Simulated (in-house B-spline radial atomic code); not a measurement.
The U⁶⁵⁺ ion in the configuration [Ar] 3d9 (high spin). Theory: non-relativistic M06-2X, spin-polarised, spherical density, exact exchange averaged over the configuration, point nucleus, basis-set limit (computed with an in-house B-spline radial code).

```
Z = 92
electrons = 27.0
configuration = [Ar] 3d9
hamiltonian = nr
method = m062x
spin_polarised = True
exact_exchange = averaged over the configuration
```

The run was one of a batch (task.json lists them), launched with:
```bash
python run_scf.py task.json out
```

Wanted: the radial probability densities P² of 3d up and 3p up, each times its occupation.

3d up: outer maximum at 0.114 bohr, ⟨r⟩ = 0.135 bohr, 0 nodes, eigenvalue −7558 eV; 3p up: outer maximum at 0.147 bohr, ⟨r⟩ = 0.157 bohr, 1 node, eigenvalue −8008 eV.

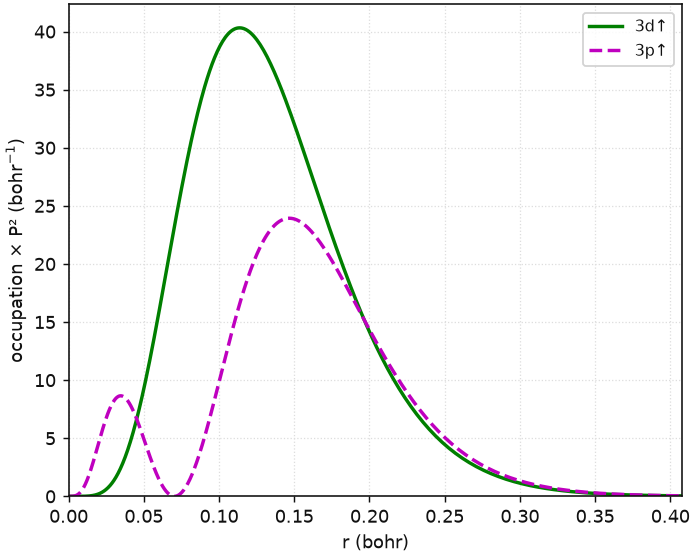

The calculation behind this took 0.28 s of wall time on one thread (processor not recorded).
